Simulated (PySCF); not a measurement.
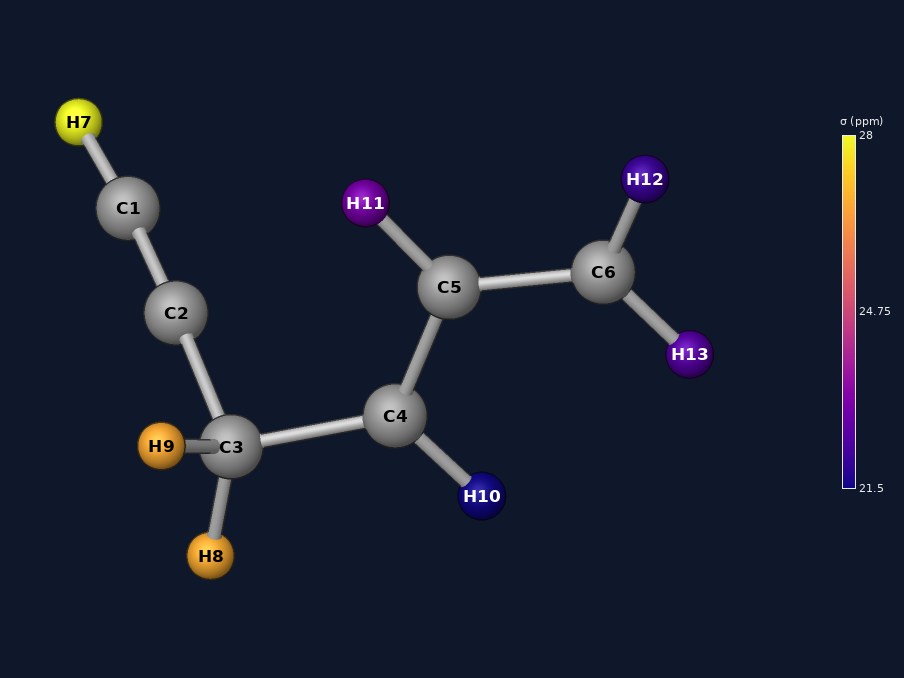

Atoms are coloured by their isotropic NMR shieldings (H only, the others grey). Charge +1, singlet. Geometry: an image of a reaction path computed with GFN2-xTB, not a minimum. Properties computed with GIAO PBE0/pcSseg-1 NMR shielding, non-relativistic, gas phase (PySCF 2.14.0).

List the isotropic NMR shieldings of the H atoms.

```
atom  σ (ppm)
  H7    27.98
  H8    26.81
  H9    26.76
 H10    21.54
 H11    23.01
 H12    22.08
 H13    22.48
```

The PBE0/pcSseg-1 NMR shielding run behind this (13 atoms in its input) took 10 s (wall time) on one thread of Intel Xeon at 2.8 GHz, with a peak memory of 0.7 GiB. The host was shared with other jobs, which can slow a run.
